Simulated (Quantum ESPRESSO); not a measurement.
# K2S (antifluorite type): gap and tunnelling decay against the lattice constant, part 3 of 4

How does squeezing or stretching K2S (antifluorite type) change its quality as a tunnel barrier?

Quantum ESPRESSO 7.5; plane-wave DFT, PBE, GBRV ultrasoft pseudopotentials.

So far: The structure; Self-consistent run, a = 7.003 Å; Complex band structure, a = 7.003 Å; Ground state, a = 7.226 Å.

The structure was built from a prototype and need not be the compound's stable phase.

### 5. Complex band structure, a = 7.226 Å

Level of this step: complex band structure by pwcond; plane-wave DFT, PBE, GBRV ultrasoft pseudopotentials (Quantum ESPRESSO).

a1.cbs.in reads:

```
&inputcond
  outdir = './out'
  prefixl = 'a1.scf'
  band_file = 'a1.cbs'
  ikind = 0
  ewind = 4.0
  epsproj = 1e-05
  nz1 = 7
  energy0 = 7.02
  denergy = -0.27
/
3
  0.00000000 0.00000000 1.00000000
  0.50000000 0.00000000 1.00000000
  0.50000000 0.50000000 1.00000000
31
```

Run with:

```bash
OMP_NUM_THREADS=1 mpirun -n 4 pwcond.x -in a1.cbs.in > a1.cbs.out
```

The log of the run:

```text
[banner, memory and clock lines left out]
Program PWCOND v.7.5 starts
[citation notice left out]

[...]
./out/a1.scf.save/

     IMPORTANT: XC functional enforced from input :
     Exchange-correlation= PBE
                           (   1   4   3   4   0   0   0)
     Any further DFT definition will be discarded
     Please, verify this is what you really want

     Reading collected, re-writing distributed wavefunctions

===== INPUT FILE containing the left lead =====

     GEOMETRY:

     lattice parameter (alat)  =       9.6557  a.u.
[...]
---  E-Ef =   -0.8100000  k =    0.5000000   0.5000000
---  ie =         30  ik =          3
 Nchannels of the left tip =            2
 Right moving states:
   k1(2pi/a)   k2(2pi/a)   E-Ef (eV)
   0.0852525   0.0000000  -0.8100000
   0.0852525   0.0000000  -0.8100000
 Left moving states:
   k1(2pi/a)   k2(2pi/a)   E-Ef (eV)
  -0.0852525   0.0000000  -0.8100000
  -0.0852525   0.0000000  -0.8100000

---  E-Ef =   -1.0800000  k =    0.5000000   0.5000000
---  ie =         31  ik =          3
 Nchannels of the left tip =            0
 Right moving states:
   k1(2pi/a)   k2(2pi/a)   E-Ef (eV)
 Left moving states:
   k1(2pi/a)   k2(2pi/a)   E-Ef (eV)

[...]
```

Elapsed: 4.5 min, on 4 MPI ranks of Intel Xeon Platinum 8488C (Sapphire Rapids), shared host; peak memory 0.43 GiB; 18 min of CPU time.

Numbers from this step:

* peak of the smallest κ at the zone centre: 0.306 Å⁻¹
* peak of the smallest κ at (1/2, 0): 0.619 Å⁻¹
* peak of the smallest κ at (1/2, 1/2): 0.584 Å⁻¹

K across = (0, 0) in the cell's reciprocal vectors; values within 0.0025 1/Å of each other count once, columns are sorted by size at each energy, a dash where no further value was kept. Im kz of the slowest decaying states against energy, zero at the highest filled level of the SCF mesh:

```
energy (eV)  decay 1 (Å⁻¹)  decay 2 (Å⁻¹)  decay 3 (Å⁻¹)
      -1.08          0.444          0.694          0.804
      -0.54          0.466          0.507           0.78
       0.00          0.027          0.223          0.553
       0.27          0.276          0.524          0.555
       0.81          0.306          0.542          0.706
       1.35          0.288           0.51          0.671
       1.89          0.234          0.463          0.633
       2.16          0.188          0.433          0.611
       2.70          0.353          0.565          0.686
       3.24          0.221          0.512          0.639
       3.78          0.449          0.586          0.744
       4.05          0.068          0.413          0.555
       4.59          0.121          0.326          0.483
       5.13          0.197          0.349          0.379
       5.67           0.23          0.746           1.06
       5.94          0.259          0.713           1.02
       6.48          0.262          0.625          0.946
       7.02          0.037          0.198          0.221
```

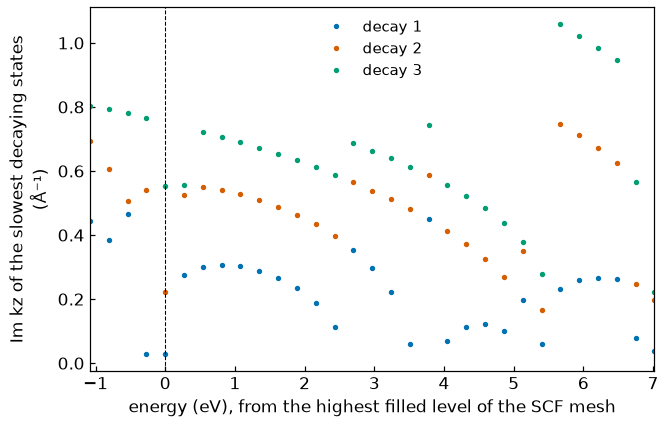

Im kz of the slowest decaying states, plotted against energy.

### 6. Self-consistent run, a = 7.45 Å

a2.scf.in reads:

```
&control
  prefix = 'a2.scf'
  outdir = './out'
  pseudo_dir = './pseudo'
  calculation = 'scf'
  tprnfor = .true.
/
&system
  ibrav = 0
  nat = 6
  ntyp = 2
  ecutwfc = 40
  ecutrho = 200
  occupations = 'fixed'
  nbnd = 28
/
&electrons
  conv_thr = 1e-09
  mixing_beta = 0.6
  electron_maxstep = 120
/
ATOMIC_SPECIES
  S   32.0600  s_pbe_v1.4.uspp.F.UPF
  K   39.0983  k_pbe_v1.4.uspp.F.UPF
CELL_PARAMETERS angstrom
  5.26794551983978 0.00000000000000 0.00000000000000
  0.00000000000000 5.26794551983978 0.00000000000000
  0.00000000000000 0.00000000000000 7.45000000000000
ATOMIC_POSITIONS crystal
  S   0.000000000000 0.000000000000 0.000000000000
  K   0.500000000000 0.000000000000 0.250000000000
  K   0.000000000000 0.500000000000 0.250000000000
  S   0.500000000000 0.500000000000 0.500000000000
  K   0.500000000000 0.000000000000 0.750000000000
  K   0.000000000000 0.500000000000 0.750000000000
K_POINTS automatic
  6 6 4 0 0 0
```

Run with:

```bash
OMP_NUM_THREADS=1 mpirun -n 4 pw.x -nk 4 -in a2.scf.in > a2.scf.out
```

The log of the run:

```text
[banner, memory and clock lines left out]
Program PWSCF v.7.5 starts
[...]
Message from routine setup:
[...]
number of electrons       =        48.00
     number of Kohn-Sham states=           28
     kinetic-energy cutoff     =      40.0000  Ry
     charge density cutoff     =     200.0000  Ry
[...]
number of k points=    30
[...]
Dense  grid:    66787 G-vectors     FFT dimensions: (  45,  45,  64)
[...]
Starting wfcs are   40 randomized atomic wfcs
[...]
estimated scf accuracy    <       1.13037601 Ry
[...]
estimated scf accuracy    <       0.56292039 Ry
[...]
estimated scf accuracy    <       0.01718495 Ry
[...]
estimated scf accuracy    <       0.00816597 Ry
[...]
estimated scf accuracy    <       0.00216820 Ry
[...]
estimated scf accuracy    <       0.00069107 Ry
[...]
estimated scf accuracy    <       0.00007287 Ry
[...]
estimated scf accuracy    <       0.00001432 Ry
[...]
estimated scf accuracy    <       0.00000397 Ry
[...]
estimated scf accuracy    <       0.00000202 Ry
[...]
estimated scf accuracy    <       0.00000023 Ry
[...]
estimated scf accuracy    <          3.7E-09 Ry
[...]
estimated scf accuracy    <       0.00000001 Ry
[...]
estimated scf accuracy    <          2.9E-09 Ry
[...]
highest occupied, lowest unoccupied level (ev):     2.5482    4.8816
!    total energy              =    -276.62276263 Ry
     estimated scf accuracy    <          2.6E-10 Ry
[...]
one-electron contribution =    -113.53060267 Ry
     hartree contribution      =      68.89031464 Ry
     xc contribution           =     -53.33259091 Ry
     ewald contribution        =    -178.64988369 Ry
     convergence has been achieved in  15 iterations
[...]
Total force =     0.000004     Total SCF correction =     0.000000
[...]
```

The job ended after 47 s (4 MPI ranks; peak memory 0.53 GiB; 3.1 min of CPU time).

Read from the output:

| Quantity | Value |
| --- | --- |
| free energy | -3763.6444 eV |
| valence top, on the run's zero | 2.548 eV |
| conduction bottom, on the run's zero | 4.882 eV |
| gap by band count | 2.333 eV |

The run needed 15 iterations to bring the estimated error under 1e-09 Ry.

### 7. Complex band structure, a = 7.45 Å

a2.cbs.in is the input of step 5 with these lines changed:

```diff
@@ -2,4 +2,4 @@
   outdir = './out'
-  prefixl = 'a1.scf'
-  band_file = 'a1.cbs'
+  prefixl = 'a2.scf'
+  band_file = 'a2.cbs'
   ikind = 0
```

Run with:

```bash
OMP_NUM_THREADS=1 mpirun -n 4 pwcond.x -in a2.cbs.in > a2.cbs.out
```

The log of the run:

```text
[banner, memory and clock lines left out]
Program PWCOND v.7.5 starts
[citation notice left out]

[...]
./out/a2.scf.save/

     IMPORTANT: XC functional enforced from input :
     Exchange-correlation= PBE
                           (   1   4   3   4   0   0   0)
     Any further DFT definition will be discarded
     Please, verify this is what you really want

     Reading collected, re-writing distributed wavefunctions

===== INPUT FILE containing the left lead =====

     GEOMETRY:

     lattice parameter (alat)  =       9.9550  a.u.
[...]
---  E-Ef =   -0.8100000  k =    0.5000000   0.5000000
---  ie =         30  ik =          3
 Nchannels of the left tip =            1
 Right moving states:
   k1(2pi/a)   k2(2pi/a)   E-Ef (eV)
  -0.2016891  -0.0000000  -0.8100000
 Left moving states:
   k1(2pi/a)   k2(2pi/a)   E-Ef (eV)
   0.2016891   0.0000000  -0.8100000

---  E-Ef =   -1.0800000  k =    0.5000000   0.5000000
---  ie =         31  ik =          3
 Nchannels of the left tip =            1
 Right moving states:
   k1(2pi/a)   k2(2pi/a)   E-Ef (eV)
  -0.2667405  -0.0000000  -1.0800000
 Left moving states:
   k1(2pi/a)   k2(2pi/a)   E-Ef (eV)
   0.2667405   0.0000000  -1.0800000

[...]
```

It took 5.1 min on 4 MPI ranks; peak memory 0.45 GiB.

The run finished, but its numbers are not taken as the system's. The fault: open channels inside the gap, a failure of the reduced basis.

### 8. Self-consistent run, a = 7.674 Å

a3.scf.in is the input of step 6 with these lines changed:

```diff
@@ -1,3 +1,3 @@
 &control
-  prefix = 'a2.scf'
+  prefix = 'a3.scf'
   outdir = './out'
@@ -25,5 +25,5 @@
 CELL_PARAMETERS angstrom
-  5.26794551983978 0.00000000000000 0.00000000000000
-  0.00000000000000 5.26794551983978 0.00000000000000
-  0.00000000000000 0.00000000000000 7.45000000000000
+  5.42633743882557 0.00000000000000 0.00000000000000
+  0.00000000000000 5.42633743882557 0.00000000000000
+  0.00000000000000 0.00000000000000 7.67400000000000
 ATOMIC_POSITIONS crystal
```

Run with:

```bash
OMP_NUM_THREADS=1 mpirun -n 4 pw.x -nk 4 -in a3.scf.in > a3.scf.out
```

The log of the run:

```text
[banner, memory and clock lines left out]
Program PWSCF v.7.5 starts
[...]
Message from routine setup:
[...]
number of electrons       =        48.00
     number of Kohn-Sham states=           28
     kinetic-energy cutoff     =      40.0000  Ry
     charge density cutoff     =     200.0000  Ry
[...]
number of k points=    30
[...]
Dense  grid:    72749 G-vectors     FFT dimensions: (  48,  48,  72)
[...]
Starting wfcs are   40 randomized atomic wfcs
[...]
estimated scf accuracy    <       1.09388937 Ry
[...]
estimated scf accuracy    <       0.59207989 Ry
[...]
estimated scf accuracy    <       0.01805772 Ry
[...]
estimated scf accuracy    <       0.01181948 Ry
[...]
estimated scf accuracy    <       0.00228229 Ry
[...]
estimated scf accuracy    <       0.00097239 Ry
[...]
estimated scf accuracy    <       0.00000362 Ry
[...]
estimated scf accuracy    <       0.00001606 Ry
[...]
estimated scf accuracy    <       0.00000427 Ry
[...]
estimated scf accuracy    <       0.00000129 Ry
[...]
estimated scf accuracy    <       0.00000001 Ry
[...]
estimated scf accuracy    <          2.5E-09 Ry
[...]
highest occupied, lowest unoccupied level (ev):     2.0303    4.1444
!    total energy              =    -276.61707848 Ry
     estimated scf accuracy    <          1.9E-10 Ry
[...]
one-electron contribution =    -121.80980355 Ry
     hartree contribution      =      71.83999113 Ry
     xc contribution           =     -53.21207796 Ry
     ewald contribution        =    -173.43518811 Ry
     convergence has been achieved in  13 iterations
[...]
Total force =     0.000007     Total SCF correction =     0.000001
[...]
```

Run time: 52 s. Hardware: 4 MPI ranks; peak memory 0.67 GiB.

Numbers from this step:

| Item | Value |
| --- | --- |
| free energy | -3763.5671 eV |
| valence top, on the run's zero | 2.030 eV |
| conduction bottom, on the run's zero | 4.144 eV |
| gap by band count | 2.114 eV |

### 9. Complex band structure, a = 7.674 Å

a3.cbs.in is the input of step 7 with these lines changed:

```diff
@@ -2,4 +2,4 @@
   outdir = './out'
-  prefixl = 'a2.scf'
-  band_file = 'a2.cbs'
+  prefixl = 'a3.scf'
+  band_file = 'a3.cbs'
   ikind = 0
```

Run with:

```bash
OMP_NUM_THREADS=1 mpirun -n 4 pwcond.x -in a3.cbs.in > a3.cbs.out
```

The log of the run:

```text
[banner, memory and clock lines left out]
Program PWCOND v.7.5 starts
[citation notice left out]

[...]
./out/a3.scf.save/

     IMPORTANT: XC functional enforced from input :
     Exchange-correlation= PBE
                           (   1   4   3   4   0   0   0)
     Any further DFT definition will be discarded
     Please, verify this is what you really want

     Reading collected, re-writing distributed wavefunctions

===== INPUT FILE containing the left lead =====

     GEOMETRY:

     lattice parameter (alat)  =      10.2543  a.u.
[...]
-0.3586888  -0.0000000   6.7500000
 Left moving states:
   k1(2pi/a)   k2(2pi/a)   E-Ef (eV)
   0.3586891  -0.0000000   6.7500000
[... further energies and points left out ...]
---  E-Ef =   -0.8100000  k =    0.5000000   0.5000000
---  ie =         30  ik =          3
 Nchannels of the left tip =            0
 Right moving states:
   k1(2pi/a)   k2(2pi/a)   E-Ef (eV)
 Left moving states:
   k1(2pi/a)   k2(2pi/a)   E-Ef (eV)

---  E-Ef =   -1.0800000  k =    0.5000000   0.5000000
---  ie =         31  ik =          3
 Nchannels of the left tip =            0
 Right moving states:
   k1(2pi/a)   k2(2pi/a)   E-Ef (eV)
 Left moving states:
   k1(2pi/a)   k2(2pi/a)   E-Ef (eV)

[...]
```

Elapsed: 8.8 min, on 4 MPI ranks; peak memory 0.69 GiB.

Read from the output:

| Quantity | Value |
| --- | --- |
| peak of the smallest κ at the zone centre | 0.269 Å⁻¹ |
| peak of the smallest κ at (1/2, 0) | 0.589 Å⁻¹ |
| peak of the smallest κ at (1/2, 1/2) | 0.562 Å⁻¹ |

K across = (0, 0) in the cell's reciprocal vectors; values within 0.0025 1/Å of each other count once, columns are sorted by size at each energy, a dash where no further value was kept. Im kz of the slowest decaying states against energy, zero at the highest filled level of the SCF mesh:

| energy (eV) | decay 1 (Å⁻¹) | decay 2 (Å⁻¹) | decay 3 (Å⁻¹) |
| --- | --- | --- | --- |
| -1.08 | 0.524 | 0.825 | 0.854 |
| -0.27 | 0.495 | 0.545 | 0.782 |
| 0.00 | 0.044 | 0.149 | 0.562 |
| 0.81 | 0.269 | 0.553 | 0.714 |
| 1.62 | 0.201 | 0.498 | 0.653 |
| 2.43 | 0.402 | 0.58 | 0.721 |
| 3.51 | 0.456 | 0.625 | 0.79 |
| 4.32 | 0.129 | 0.322 | 0.531 |
| 5.13 | 0.327 | 0.388 | 0.846 |
| 6.21 | 0.065 | 0.242 | 0.676 |
| 7.02 | 0.017 | 0.066 | 0.25 |

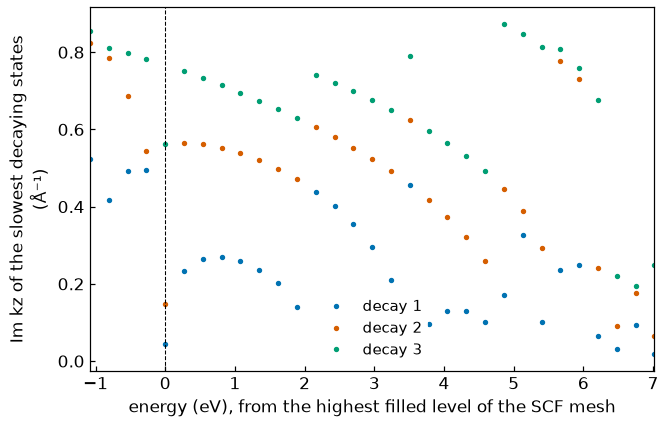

Im kz of the slowest decaying states, plotted against energy.

[end of part 3 of 4]

[Logs are printed without paths, hosts, clocks, repeated set-up lines and the standing remarks that a program may print on its own settings, such as how far it seeks lower states.]

[Hosts, paths, dates, database ids (printed as entryN), source tags and the programs' standing remarks are cut or masked in the printed files.]

[Maps of the electrostatic potential energy from the unnamed code leave out the sawtooth potential of an applied field or a dipole correction, so their vacuum need not be flat; planar profiles and work functions include it.]
